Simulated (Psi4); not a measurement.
**Single-point calculation, with input and output: C4H10S**

System: C4H10S, SMILES CC(C)CS.
Method: revPBE/6-31G*, RKS (Psi4 1.11).

A bond length was changed on purpose from its optimised value.

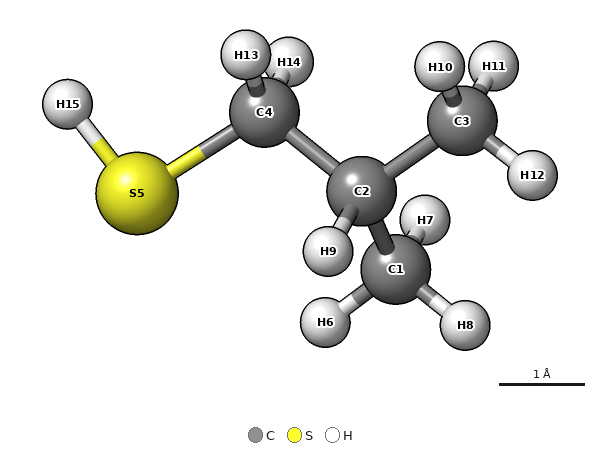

The structure (ball-and-stick view, seen at a tilt; atoms are numbered from 1 in the order of the input). Bond lengths as drawn: C–C 1.52 Å, C–H 1.09 to 1.26 Å, C–S 1.82 Å and H–S 1.34 Å.

Key numbers:

```json
{"quantity": "outcome", "value": "converged"}
{"quantity": "total energy", "value": "−556.474052 hartree"}
{"quantity": "basis functions", "value": "94"}
{"quantity": "HOMO", "value": "−5.23 eV"}
{"quantity": "LUMO", "value": "0.17 eV"}
{"quantity": "dipole moment", "value": "1.80 D"}
{"quantity": "hardware", "value": "1 thread of Intel Xeon @ 2.70GHz, 189 GiB of memory available, shared host"}
{"quantity": "wall time", "value": "65 s"}
{"quantity": "peak memory", "value": "0.89 GiB"}
```

Input (job.json):
```
{
  "schema_name": "qcschema_input",
  "schema_version": 1,
  "molecule": {
    "schema_name": "qcschema_molecule",
    "schema_version": 2,
    "symbols": ["C", "C", "C", "C", "S", "H", "H", "H", "H", "H", "H", "H", "H", "H", "H"],
    "geometry": [-2.11196548, -1.44554411, 1.42691708, 0.32256869, -0.21382062, 0.51928162, 2.27201016, -2.20294634, -0.20221581, -0.12057209, 1.54589235, -1.71607541, -2.15429534, 4.1654307, -0.81599886, -3.51603199, -0.04884753, 2.0049843, -2.94968107, -2.59185198, -0.07768286, -1.74687039, -2.68539342, 3.03677476, 1.2150939, 1.09660807, 2.29998567, 4.05515573, -1.34198712, -0.78897577, 1.58528369, -3.37098606, -1.76501932, 2.66526217, -3.45753551, 1.3895005, 1.68090383, 2.30688506, -2.3716214, -0.99570425, 0.49898407, -3.26810748, -1.97023602, 5.44647604, -2.99579794],
    "molecular_charge": 0,
    "molecular_multiplicity": 1,
    "fix_symmetry": "c1",
    "fix_com": true,
    "fix_orientation": true
  },
  "driver": "energy",
  "model": {
    "method": "revpbe",
    "basis": "6-31G*"
  },
  "keywords": {
    "puream": true,
    "e_convergence": 1e-09,
    "d_convergence": 1e-08,
    "scf_type": "pk",
    "dft_radial_points": 99,
    "dft_spherical_points": 590
  }
}
```

Launched with:
```bash
psi4 --qcschema job.json -n 1 --memory 1600MB
```

Output:
```
Psi4 1.11 release

   => Loading Basis Set <=

    Name: 6-31G*
    Role: ORBITAL
    Keyword: BASIS

         ---------------------------------------------------------
                                   SCF
                              RKS Reference
                        1 Threads,   1525 MiB Core
         ---------------------------------------------------------

  ==> Geometry <==

    Molecular point group: c1
    Full point group: C1

    Geometry (in Bohr), charge = 0, multiplicity = 1:

       Center              X                  Y                   Z               Mass
    ------------   -----------------  -----------------  -----------------  -----------------
         C           -2.111965480000    -1.445544110000     1.426917080000    12.000000000000
         C            0.322568690000    -0.213820620000     0.519281620000    12.000000000000
         C            2.272010160000    -2.202946340000    -0.202215810000    12.000000000000
         C           -0.120572090000     1.545892350000    -1.716075410000    12.000000000000
         S           -2.154295340000     4.165430700000    -0.815998860000    31.972071174400
         H           -3.516031990000    -0.048847530000     2.004984300000     1.007825032230
         H           -2.949681070000    -2.591851980000    -0.077682860000     1.007825032230
         H           -1.746870390000    -2.685393420000     3.036774760000     1.007825032230
         H            1.215093900000     1.096608070000     2.299985670000     1.007825032230
         H            4.055155730000    -1.341987120000    -0.788975770000     1.007825032230
         H            1.585283690000    -3.370986060000    -1.765019320000     1.007825032230
         H            2.665262170000    -3.457535510000     1.389500500000     1.007825032230
         H            1.680903830000     2.306885060000    -2.371621400000     1.007825032230
         H           -0.995704250000     0.498984070000    -3.268107480000     1.007825032230
         H           -1.970236020000     5.446476040000    -2.995797940000     1.007825032230

  Running in c1 symmetry.

  Rotational constants: A =      0.24587  B =      0.06023  C =      0.05181 [cm^-1]
  Rotational constants: A =   7371.10616  B =   1805.56758  C =   1553.35797 [MHz]
  Nuclear repulsion =  234.894019899527251

  Charge       = 0
  Multiplicity = 1
  Electrons    = 50
  Nalpha       = 25
  Nbeta        = 25

  ==> Algorithm <==

  SCF Algorithm Type is PK.
  DIIS enabled.
  MOM disabled.
  Fractional occupation disabled.
  Guess Type is SAD.
  Energy threshold   = 1.00e-09
  Density threshold  = 1.00e-08
  Integral threshold = 1.00e-12

  ==> Primary Basis <==

  Basis Set: 6-31G*
    Blend: 6-31G*
    Number of shells: 52
    Number of basis functions: 94
    Number of Cartesian functions: 99
    Spherical Harmonics?: true
    Max angular momentum: 2

  ==> DFT Potential <==

   => LibXC <=

    Version 7.1.2

   => Composite Functional: REVPBE <=

    revPBE GGA Exchange-Correlation Functional

    Deriv               =              1
    GGA                 =           TRUE
    Meta                =          FALSE

    Exchange Hybrid     =          FALSE
    MP2 Hybrid          =          FALSE

   => Exchange Functionals <=

    1.0000   XC_GGA_X_PBE_R

   => Correlation Functionals <=

    1.0000     XC_GGA_C_PBE

   => LibXC Density Thresholds  <==

    XC_GGA_C_PBE:  1.00E-12
    XC_GGA_X_PBE_R:  1.00E-15

   => Molecular Quadrature <=

    Radial Scheme          =       TREUTLER
    Pruning Scheme         =           NONE
    Nuclear Scheme         =       TREUTLER

    Blocking Scheme        =         OCTREE
    BS radius alpha        =              1
    Pruning alpha          =              1
    Radial Points          =             99
    Spherical Points       =            590
    Total Points           =         813410
    Total Blocks           =           5623
    Max Points             =            256
    Max Functions          =             92
    Weights Tolerance      =       1.00E-15

  ==> Integral Setup <==

  Using in-core PK algorithm.
   Calculation information:
      Number of atoms:                  15
      Number of AO shells:              52
      Number of primitives:            127
      Number of atomic orbitals:        99
      Number of basis functions:        94

      Integral cutoff                 1.00e-12
      Number of threads:                 1

  Performing in-core PK
  Using 19940690 doubles for integral storage.
  We computed 868279 shell quartets total.
  Whereas there are 950131 unique shell quartets.

  ==> DiskJK: Disk-Based J/K Matrices <==

    J tasked:                  Yes
    K tasked:                   No
    wK tasked:                  No
    Memory [MiB]:              595
    Schwarz Cutoff:          1E-12

  Cached 25.0% of DFT collocation blocks in 0.451 [GiB].

  Minimum eigenvalue in the overlap matrix is 5.0933354462E-03.
  Reciprocal condition number of the overlap matrix is 9.1072448291E-04.
    Using symmetric orthogonalization.

  ==> Pre-Iterations <==

  SCF Guess: Superposition of Atomic Densities via on-the-fly atomic UHF (no occupation information).

   -------------------------
    Irrep   Nso     Nmo
   -------------------------
     A         94      94
   -------------------------
    Total      94      94
   -------------------------

  ==> Iterations <==

                        Total Energy        Delta E     RMS |[F,P]|

   @RKS iter SAD:  -555.89920598614583   -5.55899e+02   0.00000e+00
   @RKS iter   1:  -555.95361724676252   -5.44113e-02   1.02647e-02 ADIIS/DIIS
   @RKS iter   2:  -555.19065419615015    7.62963e-01   1.54481e-02 ADIIS/DIIS
   @RKS iter   3:  -556.45880857638406   -1.26815e+00   1.74430e-03 ADIIS/DIIS
   @RKS iter   4:  -556.47042284341967   -1.16143e-02   8.82260e-04 ADIIS/DIIS
   @RKS iter   5:  -556.47385564518527   -3.43280e-03   2.01170e-04 ADIIS/DIIS
   @RKS iter   6:  -556.47404416277345   -1.88518e-04   4.10085e-05 DIIS
   @RKS iter   7:  -556.47405094771432   -6.78494e-06   1.48965e-05 DIIS
   @RKS iter   8:  -556.47405200545654   -1.05774e-06   2.86519e-06 DIIS
   @RKS iter   9:  -556.47405204565393   -4.01974e-08   7.22448e-07 DIIS
   @RKS iter  10:  -556.47405204848121   -2.82728e-09   1.45194e-07 DIIS
   @RKS iter  11:  -556.47405204859842   -1.17211e-10   3.08480e-08 DIIS
   @RKS iter  12:  -556.47405204860331   -4.88853e-12   5.16733e-09 DIIS
  Energy and wave function converged.

  ==> Post-Iterations <==

   Electrons on quadrature grid:
      Ntotal   =   49.9999974583 ; deviation = -2.542e-06

    Orbital Energies [Eh]
    ---------------------

    Doubly Occupied:

       1A    -88.044968     2A     -9.927929     3A     -9.927540
       4A     -9.891125     5A     -9.885409     6A     -7.662413
       7A     -5.680417     8A     -5.676174     9A     -5.667532
      10A     -0.749028    11A     -0.680794    12A     -0.619460
      13A     -0.581512    14A     -0.491928    15A     -0.418142
      16A     -0.408663    17A     -0.386585    18A     -0.359461
      19A     -0.340964    20A     -0.331254    21A     -0.304856
      22A     -0.292295    23A     -0.280957    24A     -0.271247
      25A     -0.192220

    Virtual:

      26A      0.006068    27A      0.049907    28A      0.071161
      29A      0.082224    30A      0.118016    31A      0.126592
      32A      0.133423    33A      0.142142    34A      0.150668
      35A      0.167867    36A      0.186532    37A      0.192194
      38A      0.209888    39A      0.224872    40A      0.336986
      41A      0.362154    42A      0.371924    43A      0.385321
      44A      0.474020    45A      0.486082    46A      0.492609
      47A      0.500700    48A      0.533642    49A      0.580022
      50A      0.619869    51A      0.660362    52A      0.672349
      53A      0.696479    54A      0.710915    55A      0.718078
      56A      0.734654    57A      0.786756    58A      0.805587
      59A      0.825727    60A      0.837016    61A      0.856871
      62A      0.875378    63A      0.884520    64A      0.899603
      65A      0.901747    66A      0.920681    67A      0.937028
      68A      0.970246    69A      1.010879    70A      1.060030
      71A      1.108344    72A      1.359730    73A      1.399286
      74A      1.412086    75A      1.448176    76A      1.601055
      77A      1.666594    78A      1.716547    79A      1.724795
      80A      1.854924    81A      1.878219    82A      1.881617
      83A      2.003121    84A      2.010756    85A      2.051379
      86A      2.127346    87A      2.154667    88A      2.167306
      89A      2.183808    90A      2.365836    91A      2.423114
      92A      2.433835    93A      2.625618    94A      2.637666

    Final Occupation by Irrep:
              A
    DOCC [    25 ]
    NA   [    25 ]
    NB   [    25 ]

  @RKS Final Energy:  -556.47405204860331

   => Energetics <=

    Nuclear Repulsion Energy =            234.8940198995272510
    One-Electron Energy =               -1228.0266775312611571
    Two-Electron Energy =                 487.6749091071976068
    DFT Exchange-Correlation Energy =     -51.0163035240670766
    Empirical Dispersion Energy =           0.0000000000000000
    VV10 Nonlocal Energy =                  0.0000000000000000
    Total Energy =                       -556.4740520486033120

Computation Completed

Properties will be evaluated at   0.000000,   0.000000,   0.000000 [a0]

Properties computed using the SCF density matrix

 Multipole Moments:

 ------------------------------------------------------------------------------------
     Multipole            Electronic (a.u.)      Nuclear  (a.u.)        Total (a.u.)
 ------------------------------------------------------------------------------------

 L = 1.  Multiply by 2.5417464519 to convert [e a0] to [Debye]
 Dipole X            :         32.6653535          -32.2733022            0.3920514
 Dipole Y            :        -49.0038651           48.6007305           -0.4031346
 Dipole Z            :         14.9943033          -15.4244964           -0.4301931
 Magnitude           :                                                    0.7080169

 ------------------------------------------------------------------------------------

	total time  =         62 seconds =       1.03 minutes

    Psi4 run time: 0:01:02.31
```

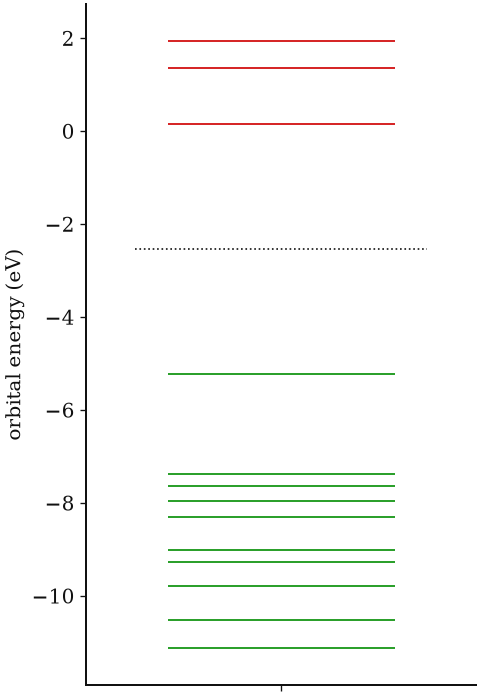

Orbital energies near the frontier; the dotted line parts filled from empty levels, and levels within 0.02 eV of each other stand side by side. Highest filled −5.23 eV, lowest empty 0.17 eV, 5.40 eV apart.
